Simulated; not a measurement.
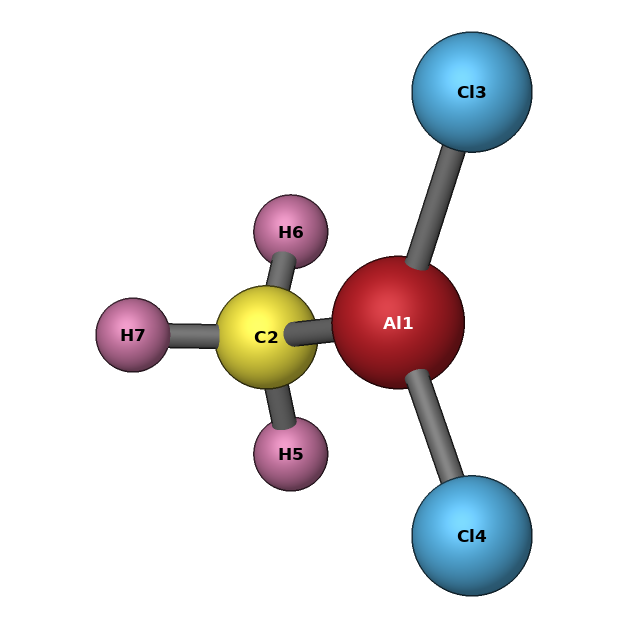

The questions are on Mulliken charges. The computed structure is the end point of a PBE0-D4/def2-TZVP optimisation. Method: RKS PBE0-D4/def2-TZVP.

Give the Mulliken charges atom by atom.

```json
{"atom": "Al1", "value (e)": "0.61"}
{"atom": "C2", "value (e)": "−0.59"}
{"atom": "Cl3", "value (e)": "−0.24"}
{"atom": "Cl4", "value (e)": "−0.24"}
{"atom": "H5", "value (e)": "0.16"}
{"atom": "H6", "value (e)": "0.16"}
{"atom": "H7", "value (e)": "0.15"}
```

Mulliken values depend strongly on the basis set and can even reverse the polarity of a bond.

Run time: the PBE0-D4/def2-TZVP relaxation behind this (7 atoms in its input) took 12 s of wall time on 8 threads of Arm Neoverse V1. The host was shared, and the program was a development build.
